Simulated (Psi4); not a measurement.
**GeH3O (SMILES [O][GeH3]): UDSD-PBEP86/def2-TZVP (density fitting for correlation)**

Aim: the vertical doublet–quartet gap of GeH3O at UDSD-PBEP86/def2-TZVP (density fitting for correlation), from 2 runs. 

The calculation is run with Psi4 1.11.

## 1. The structure to begin with

The species is GeH3O (5 atoms), meant as a doublet with charge 0. As SMILES, `[O][GeH3]`. Geometry: relaxed at PBE0-D4/def2-TZVP.

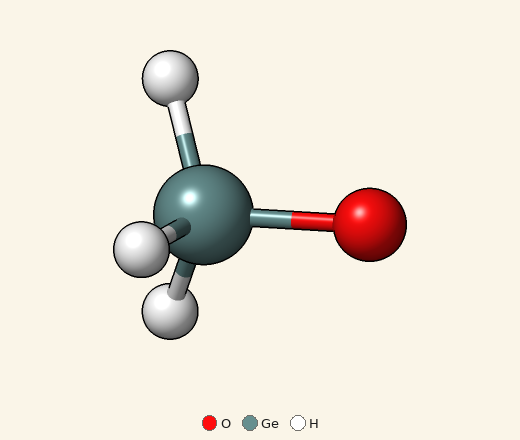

The structure, seen from a chosen angle (oxygen red, germanium teal, hydrogen white).

## 2. A single-point energy at UDSD-PBEP86/def2-TZVP (density fitting for correlation)

File geh3o.json:

```json
{
 "schema_name": "qcschema_input",
 "schema_version": 1,
 "molecule": {
  "schema_name": "qcschema_molecule",
  "schema_version": 2,
  "symbols": ["O", "Ge", "H", "H", "H"],
  "geometry": [-2.72857555, 0.79103936, 1.46888412, 0.1366272, -0.10639158, -0.10752542, -0.30651358, -0.17234302, -2.97575173, 1.03556992, -2.67982062, 0.89100587, 1.95718935, 2.02843202, 0.6451525],
  "molecular_charge": 0,
  "molecular_multiplicity": 2,
  "fix_symmetry": "c1"
 },
 "driver": "energy",
 "model": {
  "method": "dsd-pbep86",
  "basis": "def2-TZVP"
 },
 "keywords": {
  "reference": "uks",
  "puream": true,
  "e_convergence": 1e-09,
  "d_convergence": 1e-08,
  "scf_type": "pk",
  "dft_radial_points": 99,
  "dft_spherical_points": 590,
  "num_frozen_docc": 10,
  "maxiter": 100
 }
}
```

The run is started by

```
$ psi4 --qcschema geh3o.json -n 1 --memory 2200MB
```

stdout:

```text
[...]
  Running in c1 symmetry.
[...]
  Nuclear repulsion =  113.909881341768397
[...]
  Multiplicity = 2
[...]
  Nalpha       = 22
  Nbeta        = 21
[...]
    Number of basis functions: 97
[...]
   @UKS iter   1: -2151.45181074296352   -2.76124e+00   2.92481e-02 DIIS/ADIIS
[...]
   @UKS iter  20: -2152.81801633902296   -2.04636e-11   9.88258e-09 DIIS
[...]
   @S^2 Observed:                7.563940687E-01
[...]
    Orbital Energies [Eh]
    ---------------------
    Alpha Occupied:
       1A   -402.988342     2A    -51.339922     3A    -45.571685
       4A    -45.571152     5A    -45.571015     6A    -20.109865
       7A     -6.877644     8A     -4.920748     9A     -4.919272
      10A     -4.918790    11A     -1.520519    12A     -1.514892
      13A     -1.513837    14A     -1.510700    15A     -1.510296
      16A     -1.209562    17A     -0.684716    18A     -0.571799
      19A     -0.500969    20A     -0.497347    21A     -0.443753
      22A     -0.424424
    Alpha Virtual:
      23A      0.069705    24A      0.103718    25A      0.125185
[...]
  @UKS Final Energy: -2152.81801633902296
   => Energetics <=
    Nuclear Repulsion Energy =            113.9098813417683971
    One-Electron Energy =               -3227.2081016436131904
    Two-Electron Energy =                 985.6343737707130686
    DFT Exchange-Correlation Energy =     -25.1541698078911118
    Empirical Dispersion Energy =           0.0000000000000000
    VV10 Nonlocal Energy =                  0.0000000000000000
    Total Energy =                      -2152.8180163390229609
[...]
 Multipole Moments:
 ------------------------------------------------------------------------------------
     Multipole            Electronic (a.u.)      Nuclear  (a.u.)        Total (a.u.)
 ------------------------------------------------------------------------------------
 L = 1.  Multiply by 2.5417464519 to convert [e a0] to [Debye]
 Dipole X            :          1.1776948           -0.5033161            0.6743787
 Dipole Y            :         -0.5078676            0.2688943           -0.2389733
 Dipole Z            :         -0.7382477            0.3491948           -0.3890529
 Magnitude           :                                                    0.8144059
[...]
```

The result, in JSON:

```text
{
 "driver": "energy",
 "model": {
  "method": "dsd-pbep86",
  "basis": "def2-TZVP"
 },
 "success": true,
 "return_result": -2153.0492504260683,
 "properties": {
  "calcinfo_nbasis": 97,
  "calcinfo_nmo": 97,
  "calcinfo_nalpha": 22,
  "calcinfo_nbeta": 21,
  "calcinfo_natom": 5,
  "nuclear_repulsion_energy": 113.9098813417684,
  "return_energy": -2153.0492504260683,
  "scf_one_electron_energy": -3227.208101643613,
  "scf_two_electron_energy": 985.6343737707131,
  "scf_xc_energy": -25.154169807891112,
  "scf_dipole_moment": [0.6743786823508191, -0.2389733094828781, -0.3890528728978927],
  "scf_total_energy": -2152.818016339023,
  "scf_iterations": 20
 }
}
```

Wall time 40 s (1 thread of AMD EPYC 7R43 (Zen 3), shared host); peak memory 1.1 GiB.

## 3. The quartet

File run.py:

```python
import psi4

psi4.set_memory(2200000000)
psi4.set_num_threads(1)
psi4.core.set_output_file('geh3o.out', False)

geom = psi4.geometry("""
0 4
O     -1.443900     0.418600     0.777300
Ge     0.072300    -0.056300    -0.056900
H     -0.162200    -0.091200    -1.574700
H      0.548000    -1.418100     0.471500
H      1.035700     1.073400     0.341400
units angstrom
symmetry c1
no_reorient
no_com
""")

options = {'basis': 'def2-TZVP', 'reference': 'uks', 'puream': True, 'e_convergence': 1e-09, 'd_convergence': 1e-08, 'scf_type': 'pk', 'dft_radial_points': 99, 'dft_spherical_points': 590, 'num_frozen_docc': 10, 'maxiter': 100}
psi4.set_options(options)

E, wfn = psi4.energy('dsd-pbep86', molecule=geom, return_wfn=True)
print(f'dsd-pbep86 energy: {E:.10f} Eh')
```

The run is started by

```
$ python run.py
```

geh3o.out:

```text
[...]
  Running in c1 symmetry.
[...]
  Nuclear repulsion =  113.909881399441815
[...]
  Multiplicity = 4
[...]
  Nalpha       = 23
  Nbeta        = 20
[...]
    Number of basis functions: 97
[...]
   @UKS iter   1: -2151.07696994436492   -2.38640e+00   3.01186e-02 ADIIS/DIIS
[...]
   @UKS iter  18: -2152.58385646789020   -1.33241e-10   7.85670e-09 DIIS
[...]
   @S^2 Observed:                3.762641810E+00
[...]
    Orbital Energies [Eh]
    ---------------------
    Alpha Occupied:
       1A   -402.964563     2A    -51.318080     3A    -45.550891
       4A    -45.548551     5A    -45.548475     6A    -20.320710
       7A     -6.857146     8A     -4.902986     9A     -4.896929
      10A     -4.896914    11A     -1.517070    12A     -1.493336
      13A     -1.492617    14A     -1.488515    15A     -1.487927
      16A     -1.416350    17A     -0.758164    18A     -0.746439
      19A     -0.745867    20A     -0.612822    21A     -0.443540
      22A     -0.439695    23A     -0.133240
    Alpha Virtual:
      24A      0.103768    25A      0.119990    26A      0.122027
[...]
  @UKS Final Energy: -2152.58385646789020
   => Energetics <=
    Nuclear Repulsion Energy =            113.9098813994418151
    One-Electron Energy =               -3226.3441170100095405
    Two-Electron Energy =                 984.9785256592142559
    DFT Exchange-Correlation Energy =     -25.1281465165364963
    Empirical Dispersion Energy =           0.0000000000000000
    VV10 Nonlocal Energy =                  0.0000000000000000
    Total Energy =                      -2152.5838564678897455
[...]
 Multipole Moments:
 ------------------------------------------------------------------------------------
     Multipole            Electronic (a.u.)      Nuclear  (a.u.)        Total (a.u.)
 ------------------------------------------------------------------------------------
 L = 1.  Multiply by 2.5417464519 to convert [e a0] to [Debye]
 Dipole X            :         14.0782038          -14.7702884           -0.6920845
 Dipole Y            :         -1.7947573            2.1000526            0.3052953
 Dipole Z            :         -6.4325195            6.8706662            0.4381468
 Magnitude           :                                                    0.8741618
[...]
```

On the terminal:

```text
dsd-pbep86 energy: -2152.8027222854 Eh
```

Wall time 41 s (1 thread of AMD EPYC 7R43 (Zen 3), shared host); peak memory 1 GiB.

## 4. Summary of results

Level: UDSD-PBEP86/def2-TZVP (density fitting for correlation), 10 core orbitals frozen.

| quantity | value |
| --- | --- |
| doublet: total energy | -2153.04925 Eh |
| doublet: HOMO energy (SCF part's orbitals) (highest over α and β) | -11.02 eV |
| doublet: LUMO energy (SCF part's orbitals) (lowest over α and β) | -0.20 eV |
| doublet: ⟨S²⟩ | 0.756 |
| quartet: total energy | -2152.80272 Eh |
| quartet: HOMO energy (SCF part's orbitals) (highest over α and β) | -3.63 eV |
| quartet: LUMO energy (SCF part's orbitals) (lowest over α and β) | -3.13 eV |
| quartet: ⟨S²⟩ | 3.763 |
| vertical energy of the quartet above the doublet | 6.708 eV |

At this shape the quartet lies 6.71 eV (647 kJ/mol) above the doublet.
